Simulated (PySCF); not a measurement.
```xyz
14
charge -1, multiplicity 1
C     1.3950   -0.6768   -0.6639
C     0.5011    0.5615   -0.6445
C    -0.3845    0.6914    0.5971
C    -1.3995   -0.4451    0.6965
S    -1.2348    2.2942    0.5635
H     2.0673   -0.6503   -1.5231
H     0.8011   -1.5874   -0.7257
H     1.9989   -0.7231    0.2422
H     1.1271    1.4565   -0.6987
H    -0.1449    0.5644   -1.5275
H     0.2589    0.6701    1.4940
H    -0.9176   -1.4202    0.8231
H    -2.0548   -0.2692    1.5484
H    -2.0139   -0.4665   -0.2036
```

Work out the structure from the coordinates.

The species is C₄H₉S⁻. Its SMILES string is `CC[C@H](C)[S-]`. It has no ring. This geometry has C1 symmetry. Coordination: 4 C tetrahedral.

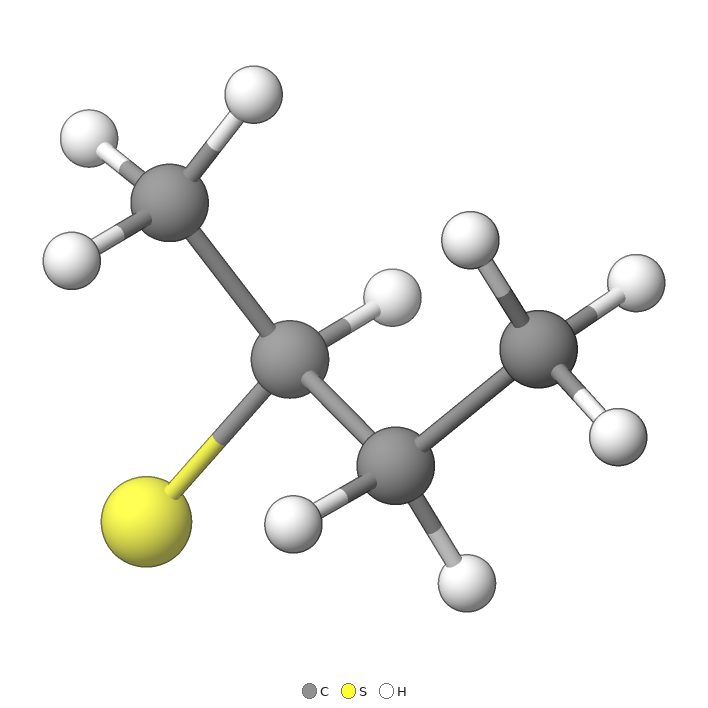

Figure made from data computed with PySCF.

Timing: the TDDFT PBE0/def2-SVPD run behind this (14 atoms in its input) took 20 s (wall time) on one thread (processor not recorded).
